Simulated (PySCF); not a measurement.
**Spin–spin coupling calculation of C5HF3O3**

The run: spin–spin coupling calculation of C5HF3O3, SMILES O=C1C=C(C(F)(F)F)C(=O)O1. Method and program: PW91/pcSseg-0 indirect spin-spin coupling, non-relativistic, IEF-PCM cyclohexane (PySCF 2.14.0).

The geometry comes from this level: GFN2-xTB. It belongs to a series of runs on one base structure; here: solvent cyclohexane; PW91/pcSseg-0.

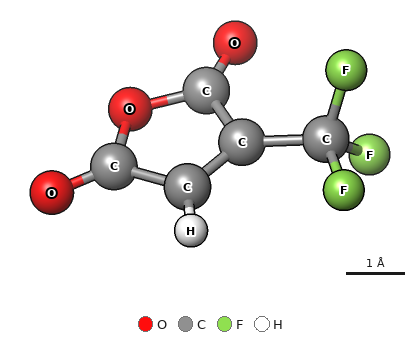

Figure 1. The structure as given in the input (ball-and-stick view, seen at a tilt). Bond lengths as drawn: C–C 1.33 to 1.51 Å, C–F 1.33 to 1.34 Å, C–H 1.07 Å and C–O 1.18 to 1.37 Å.

### Key numbers

```csv
quantity,value
outcome,converged
total energy,−714.495760 hartree
HOMO,−7.60 eV
LUMO,−4.75 eV
dipole moment,2.98 D
hardware,"1 CPU thread, shared host"
wall time,10 s
peak memory,0.53 GiB
```

### Remarks

Settings chosen away from the usual ones: solvent cyclohexane; PW91/pcSseg-0.

### Input file
```
{"job": {"kind": "j", "xc": "PW91", "basis": "pcSseg-0", "solvent": "cyclohexane"}, "charge": 0, "multiplicity": 1}
O      3.170753    -0.387606    -0.257049
C      2.045460    -0.054004    -0.095858
C      0.784362    -0.829099    -0.329983
C     -0.235634    -0.038317    -0.006041
C     -1.708764    -0.320502    -0.055147
F     -2.345574     0.517757    -0.876029
F     -1.951352    -1.561477    -0.494988
F     -2.274408    -0.213729     1.149263
C      0.316615     1.287873     0.451588
O     -0.259174     2.254034     0.819593
O      1.675277     1.183727     0.364574
H      0.783638    -1.839341    -0.695951
```

The first line tells a small driver script what to run in PySCF; the rest is the geometry in Å.

Launched with:
```bash
OMP_NUM_THREADS=1 python <driver script> task.json out
```

### The program's output
```
coarse grid: 12568 points
cycle   1  E = -714.2525227380  dE =  2.437e+00  |g| = 1.483e+00  |ddm| = 4.497e+00
cycle   2  E = -710.0772060922  dE =  4.175e+00  |g| = 4.402e+00  |ddm| = 6.057e+00
cycle   3  E = -714.5263448532  dE = -4.449e+00  |g| = 8.769e-01  |ddm| = 5.272e+00
cycle   4  E = -714.6847110900  dE = -1.584e-01  |g| = 2.273e-01  |ddm| = 1.037e+00
cycle   5  E = -714.6824287635  dE =  2.282e-03  |g| = 2.371e-01  |ddm| = 4.978e-01
cycle   6  E = -714.6941228948  dE = -1.169e-02  |g| = 3.189e-02  |ddm| = 2.782e-01
cycle   7  E = -714.6942756415  dE = -1.527e-04  |g| = 1.834e-02  |ddm| = 4.094e-02
cycle   8  E = -714.6943316045  dE = -5.596e-05  |g| = 7.345e-03  |ddm| = 2.046e-02
cycle   9  E = -714.6943420662  dE = -1.046e-05  |g| = 2.052e-03  |ddm| = 8.306e-03
cycle  10  E = -714.6943427088  dE = -6.426e-07  |g| = 9.389e-04  |ddm| = 2.998e-03
final grid: 129848 points
cycle  11  E = -714.4957567402  dE = -4.422e-05  |g| = 4.259e-03  |ddm| = 3.493e-02
cycle  12  E = -714.4957442249  dE =  1.252e-05  |g| = 8.874e-03  |ddm| = 1.265e-02
cycle  13  E = -714.4957594815  dE = -1.526e-05  |g| = 2.225e-03  |ddm| = 1.027e-02
cycle  14  E = -714.4957602667  dE = -7.852e-07  |g| = 7.815e-04  |ddm| = 2.423e-03
cycle  15  E = -714.4957603740  dE = -1.073e-07  |g| = 1.370e-04  |ddm| = 7.767e-04
cycle  16  E = -714.4957603759  dE = -1.926e-09  |g| = 8.744e-05  |ddm| = 1.895e-04
cycle  17  E = -714.4957603774  dE = -1.466e-09  |g| = 2.574e-05  |ddm| = 1.011e-04
cycle  18  E = -714.4957603775  dE = -1.216e-10  |g| = 6.128e-06  |ddm| = 2.638e-05
```

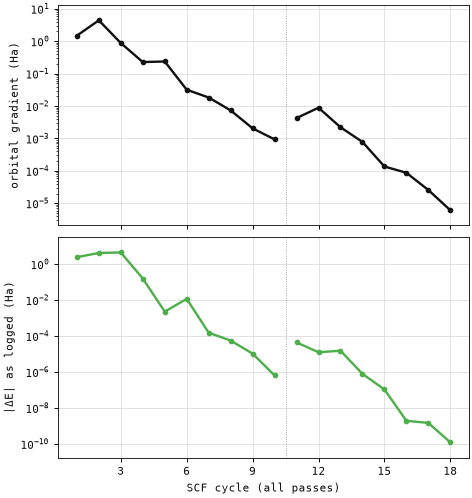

Figure 2. Convergence of the self-consistent field: orbital gradient and size of the energy change against the SCF cycle. The dotted line marks the change from a coarse to the final integration grid. The first 10 cycles use a coarse grid, the final grid takes over at cycle 11, and the field converges after 18 cycles in all.

```
converged SCF energy = -714.4957603775

Indirect spin-spin couplings (Hz)
  i      j    bonds     total        FC       PSO       DSO        SD
  0 O    6 F    5      0.217    -0.013     0.250     0.089    -0.109
  0 O   11 H    3     -0.339    -0.254    -0.146     0.061         -
  1 C    5 F    4      0.800     0.627     0.061    -0.122     0.234
  1 C    6 F    4     -0.431    -0.302     0.044    -0.083    -0.090
  1 C    7 F    4      0.815     0.643     0.061    -0.122     0.232
  1 C   11 H    2      2.435     2.659    -0.236     0.012         -
  2 C    5 F    3      6.859     7.327     2.392    -0.156    -2.704
  2 C    6 F    3     -0.843     0.696    -2.236     0.201     0.496
  2 C    7 F    3      6.888     7.342     2.387    -0.157    -2.684
  2 C   11 H    1    199.988   199.205    -0.321     1.104         -
  3 C    5 F    2     77.450    75.403    -0.543     0.287     2.303
  3 C    6 F    2     75.160    74.004    -0.203     0.260     1.098
  3 C    7 F    2     77.643    75.574    -0.543     0.286     2.326
  3 C   11 H    2     -4.232    -2.645    -1.350    -0.236         -
  4 C    5 F    1   -544.924  -513.861   -40.363     1.683     7.617
  4 C    6 F    1   -541.005  -511.524   -39.158     1.672     8.005
  4 C    7 F    1   -545.134  -514.047   -40.378     1.683     7.609
  4 C   11 H    3      3.806     3.658    -0.013     0.161         -
  5 F    6 F    2    197.035   148.874   -20.252     0.131    68.282
  5 F    7 F    2    232.099   158.631    -1.735     0.142    75.061
  5 F    8 C    3     -3.020    -3.110    -0.161     0.209     0.043
  5 F    9 O    4     -0.407    -0.300     0.109    -0.070    -0.146
  5 F   10 O    4      0.151    -0.184     0.194     0.090     0.051
  5 F   11 H    4     -2.185    -1.658     1.327    -0.810    -1.044
  6 F    7 F    2    195.701   147.740   -20.417     0.130    68.248
  6 F    8 C    3     11.201     9.925     0.808    -0.162     0.630
  6 F    9 O    4      0.369    -0.452     0.519     0.158     0.144
  6 F   10 O    4     -3.068    -1.117    -1.032     0.129    -1.048
  6 F   11 H    4      1.590     1.403    -0.914     1.190    -0.090
  7 F    8 C    3     -2.993    -3.083    -0.160     0.208     0.042
  7 F    9 O    4     -0.394    -0.279     0.100    -0.070    -0.146
  7 F   10 O    4      0.158    -0.178     0.195     0.090     0.051
  7 F   11 H    4     -2.180    -1.654     1.325    -0.813    -1.038
  8 C   11 H    3     12.792    13.033     0.102    -0.343         -
  9 O   11 H    4      0.198     0.077    -0.122     0.244         -
 10 O   11 H    3      0.393     0.006     0.132     0.256         -
```

Hardware used: one thread of Arm Neoverse V2. The machine was shared with other jobs.
